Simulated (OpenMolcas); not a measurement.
**Run report: NHO₃, excited-state calculation (part 1 of 4)**

The run: excited-state calculation of NHO₃ (nitric acid), SMILES O=[N+]([O-])O. Method and program: CASPT2/ANO-RCC-VDZ, DKH2 (OpenMolcas 26.06).

The geometry comes from this level: PBE0-D4/def2-TZVP.

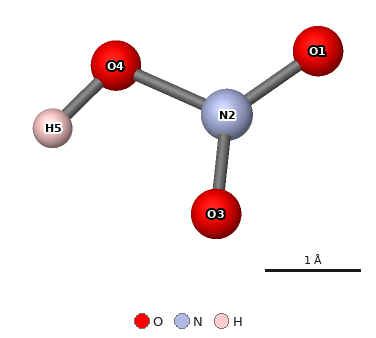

Fig. 1: The structure as given in the input (ball-and-stick view, seen at a tilt; atoms are numbered from 1 in the order of the input). Bond lengths as drawn: H–O 0.97 Å and N–O 1.19 to 1.39 Å.

## The input
```
* HNO3 CASPT2
>>> EXPORT MOLCAS_PRINT=2

&GATEWAY
 COORD
 5
 angstrom
 O        1.317870      -0.315800       0.746500
 N        0.253090      -0.279730       0.226190
 O       -0.596440      -1.123960       0.141450
 O       -0.044080       0.932950      -0.373960
 H       -0.930440       0.786540      -0.740170
 BASIS=ANO-RCC-VDZ
 GROUP=NoSym
 RICD

&SEWARD

&RASSCF
 FILEORB=$CurrDir/step2.RasOrb
 SPIN=1
 NACTEL=2 0 0
 INACTIVE=15
 RAS2=2
 CIROOT=3 3 1
 ORBLISTING=Nothing
 PRWF=0.1

&CASPT2
 XMULTISTATE=all
 IPEA=0
 IMAGINARY=0.3
```

Run on 1 thread of Arm Neoverse V1, 24 GiB of memory available, shared host.

Launched with:
```bash
export MOLCAS_MEM=1860
pymolcas step16.inp > step16.log
```

## The program's output
```
--- Start Module: gateway ---

                                              &GATEWAY

                       available to each process: 1.9 GB of memory, 1 thread

++    Symmetry information:
      ---------------------

                    Character Table for C1

                             E
                    a        1  x, y, xy, Rz, z, xz, Ry, yz, Rx, I
--

++    Basis set information:
      ----------------------

      Basis set label: O.ANO-RCC...3S2P.

      Electronic valence basis set:
      ------------------
      Associated Effective Charge   8.000000 au
      Associated Actual Charge      8.000000 au
      Nuclear Model: Point charge

      Shell  nPrim  nBasis  Cartesian Spherical Contaminant
         s      14       3        X
         p       9       2        X

      Basis set label: N.ANO-RCC...3S2P.

      Electronic valence basis set:
      ------------------
      Associated Effective Charge   7.000000 au
      Associated Actual Charge      7.000000 au
      Nuclear Model: Point charge

      Shell  nPrim  nBasis  Cartesian Spherical Contaminant
         s      14       3        X
         p       9       2        X

      Basis set label: O.ANO-RCC...3S2P.

      Electronic valence basis set:
      ------------------
      Associated Effective Charge   8.000000 au
      Associated Actual Charge      8.000000 au
      Nuclear Model: Point charge

      Shell  nPrim  nBasis  Cartesian Spherical Contaminant
         s      14       3        X
         p       9       2        X

      Basis set label: H.ANO-RCC...2S.

      Electronic valence basis set:
      ------------------
      Associated Effective Charge   1.000000 au
      Associated Actual Charge      1.000000 au
      Nuclear Model: Point charge

      Shell  nPrim  nBasis  Cartesian Spherical Contaminant
         s       8       2        X
--

++    Molecular structure info:
      -------------------------

                    ************************************************
                    **** Cartesian Coordinates / bohr, angstrom ****
                    ************************************************

     Center  Label                x              y              z                     x              y              z
        1      O1               2.490413      -0.596776       1.410681              1.317870      -0.315800       0.746500
        2      N2               0.478271      -0.528613       0.427437              0.253090      -0.279730       0.226190
        3      O3              -1.127108      -2.123977       0.267302             -0.596440      -1.123960       0.141450
        4      O4              -0.083299       1.763020      -0.706682             -0.044080       0.932950      -0.373960
        5      H5              -1.758277       1.486345      -1.398719             -0.930440       0.786540      -0.740170

                    ***************************************
                    *    InterNuclear Distances / bohr    *
                    ***************************************

               1 O1            2 N2            3 O3            4 O4            5 H5
    1 O1       0.000000
    2 N2       2.240565        0.000000
    3 O3       4.089758        2.268936        0.000000
    4 O4       4.083608        2.617856        4.140884        0.000000
    5 H5       5.503043        3.520944        4.025968        1.833307        0.000000

                    *******************************************
                    *    InterNuclear Distances / angstrom    *
                    *******************************************

               1 O1            2 N2            3 O3            4 O4            5 H5
    1 O1       0.000000
    2 N2       1.185656        0.000000
    3 O3       2.164207        1.200669        0.000000
    4 O4       2.160952        1.385310        2.191262        0.000000
    5 H5       2.912085        1.863203        2.130451        0.970144        0.000000

                    **************************************
                    *    Valence Bond Angles / degree    *
                    **************************************
                          Atom centers                 Phi
                      1 O1       2 N2       3 O3       130.17
                      1 O1       2 N2       4 O4       114.17
                      3 O3       2 N2       4 O4       115.67
                      2 N2       4 O4       5 H5       103.14

           ***************************************************************
           *              Valence Dihedral Angles / degree               *
           ***************************************************************
                    Atom centers                       Phi1     Phi2     Theta
           1 O1       2 N2       4 O4       5 H5        114.17   103.14  -179.99
           3 O3       2 N2       4 O4       5 H5        115.67   103.14     0.00
--

            Nuclear Potential Energy            127.63596329 au

--- Stop Module: gateway /rc=_RC_ALL_IS_WELL_ ---

--- Start Module: seward ---

                                              &SEWARD

                       available to each process: 1.9 GB of memory, 1 thread

               SEWARD will generate:
                  Multipole Moment integrals up to order  2
                  Kinetic Energy integrals
                  Nuclear Attraction integrals (point charge)
                  One-Electron Hamiltonian integrals
                  Velocity integrals
                  Relativistic Douglas-Kroll-Hess integrals:
                    - Parametrization         : EXP
                    - DKH order of Hamiltonian: 2
                    - DKH order of Properties : 0
                         - multipole moment operators
                         - electric potential operators
                         - contact operators
                  Orbital angular momentum around (  0.4032  -0.3369   0.3193 )
                  Velocity quadrupole around (  0.4032  -0.3369   0.3193 )
                  Atomic mean-field integrals
                  RI decomposed two-electron repulsion integrals stored Cholesky style
                   - acCD auxiliary basis
                   - CD Threshold:   1.00E-04

                   Integrals are discarded if absolute value <: 1.00E-14
                   Integral cutoff threshold is set to       <: 1.00E-16

            Nuclear Potential Energy            127.63596329 au

      Basis set specifications :
      Symmetry species         a
      Basis functions           38

--- Stop Module: seward /rc=_RC_ALL_IS_WELL_ ---

--- Start Module: rasscf ---

                                              &RASSCF

                       available to each process: 1.9 GB of memory, 1 thread

      Header of the ONEINT file:
      --------------------------

      OrdInt status: non-squared

      Cartesian coordinates in angstrom:
      -----------------------------------------------------
      No.  Label        X            Y            Z
      -----------------------------------------------------
       1   O1         1.31787000  -0.31580000   0.74650000
       2   N2         0.25309000  -0.27973000   0.22619000
       3   O3        -0.59644000  -1.12396000   0.14145000
       4   O4        -0.04408000   0.93295000  -0.37396000
       5   H5        -0.93044000   0.78654000  -0.74017000
      -----------------------------------------------------
      Nuclear repulsion energy =  127.63596329

++    Wave function specifications:
      -----------------------------

      Number of closed shell electrons          30
      Number of electrons in active shells       2
      Max number of holes in RAS1 space          0
      Max nr of electrons in RAS3 space          0
      Number of inactive orbitals               15
      Number of active orbitals                  2
      Number of secondary orbitals              21
      Spin quantum number                      0.0
      State symmetry                             1
--

++    Orbital specifications:
      -----------------------

      Symmetry species                           1
                                                 a
      Frozen orbitals                            0
      Inactive orbitals                         15
      Active orbitals                            2
      RAS1 orbitals                              0
      RAS2 orbitals                              2
      RAS3 orbitals                              0
      Secondary orbitals                        21
      Deleted orbitals                           0
      Number of basis functions                 38
--

++    CI expansion specifications:
      ----------------------------

      Number of CSFs                             3
      Number of spin combinations                3
      Number of determinants                     4
      Number of root(s) required                 3
      Root chosen for geometry opt.              3
      CI roots used                              1     2     3
      weights                                0.333 0.333 0.333
      highest root included in the CI            3
      max. size of the explicit Hamiltonian      3
--

++    Optimization specifications:
      ----------------------------

      RASSCF algorithm: LK RI/DF
      Maximum number of macro iterations       200
      Maximum number of SX iterations          100
      Threshold for RASSCF energy            1.000E-08
      Threshold for max MO rotation          1.000E-01
      Threshold for max BLB element          1.000E-04
      Level shift parameter                  5.000E-01
      Make Quasi-Newton update
--

      The MO-coefficients are taken from the file:
      step2.RasOrb
      Title: RASSCF average (pseudo-natural) orbitals

      Total molecular charge    0.00

      ************************************************************************************************************************
      *                                            Wave function control section                                             *
      ************************************************************************************************************************

                                         RASSCF iterations: Energy and convergence statistics
                                         ----------------------------------------------------

          iter iter root      energy       change     param      element    value   shift minimum  type update hh:mm:ss
 Nr of preliminary CI iterations:   1
        1   1    3    0  -279.29371890    0.00E+00  -3.58E-06   15  30 1  2.13E-06   0.27   0.00    SX    NO    0:00:00
        2   1    3    0  -279.29371890   -7.41E-11  -3.37E-06   14  16 1  2.05E-06   0.27   0.00    SX    NO    0:00:00
        3   1    3    0  -279.29371890   -3.78E-11  -3.01E-06   14  16 1  1.84E-06   0.27   0.00    SX    NO    0:00:00
        4   1    3    0  -279.29371890   -2.58E-11  -3.08E-06   14  16 1  1.86E-06   0.27   0.00    SX    NO    0:00:00
      Convergence after  4 iterations
        5   1    3    0  -279.29371890   -1.97E-11  -3.08E-06   14  16 1  1.67E-06   0.27   0.00    SX    NO    0:00:00

      ************************************************************************************************************************
                                                      Wave function printout:
                       occupation of active orbitals, and spin coupling of open shells (u,d: Spin up or down)
      ************************************************************************************************************************

      Note: transformation to natural orbitals
      has been made, which may change the order of the CSFs.

      printout of CI-coefficients larger than  0.10 for root  1
      energy=    -279.520809
      conf/sym  11     Coeff  Weight
             1  20   0.76168 0.58015
             2  ud  -0.61017 0.37231
             3  02   0.21803 0.04754

      printout of CI-coefficients larger than  0.10 for root  2
      energy=    -279.338130
      conf/sym  11     Coeff  Weight
             1  20  -0.59828 0.35794
             2  ud  -0.53305 0.28414
             3  02   0.59827 0.35792

      printout of CI-coefficients larger than  0.10 for root  3
      energy=    -279.022217
      conf/sym  11     Coeff  Weight
             1  20   0.24883 0.06191
             2  ud   0.58613 0.34355
             3  02   0.77106 0.59454

      Natural orbitals and occupation numbers for root  1
      sym 1:   1.999193   0.000807

      Natural orbitals and occupation numbers for root  2
      sym 1:   1.000016   0.999984

      Natural orbitals and occupation numbers for root  3
      sym 1:   0.000807   1.999193

      ************************************************************************************************************************
      *                                                    Final results                                                     *
      ************************************************************************************************************************

++    Final optimization conditions:
      ------------------------------

      Average CI energy                            -279.29371890
      RASSCF energy for state  3                   -279.02221679
      Super-CI energy                                -0.00000000
      RASSCF energy change                           -0.00000000
      Max change in MO coefficients               2.707E-06
      Max non-diagonal density matrix element    -3.075E-06
      Maximum BLB matrix element                  1.671E-06
      (orbital pair  14,  16 in symmetry   1)
      Norm of electronic gradient            2.916E-01
--

      Final state energy(ies):
      ------------------------

::    RASSCF root number  1 Total energy:   -279.52080948
::    RASSCF root number  2 Total energy:   -279.33813042
::    RASSCF root number  3 Total energy:   -279.02221679
      Von Neumann Entropy (Root   1) =  0.00513

      Mulliken population analysis for root number:  1
      -----------------------------------------------

++    Molecular charges:
      ------------------

      Mulliken charges per centre
      ---------------------------

                O1      N2      O3      O4      H5
      Total    8.3578  6.2859  8.3735  8.3415  0.6414

      N-E     -0.3578  0.7141 -0.3735 -0.3415  0.3586

      Total electronic charge=   32.000000

      Total            charge=   -0.000000
--

      Expectation values of various properties for root number:  1
      -----------------------------------------------------------

++    Molecular properties:
      ---------------------
```

The OpenMolcas run behind this (5 atoms in its input) needed 3.6 s (wall time) on one thread of Arm Neoverse V1. The machine was shared with other jobs, which can slow a run.
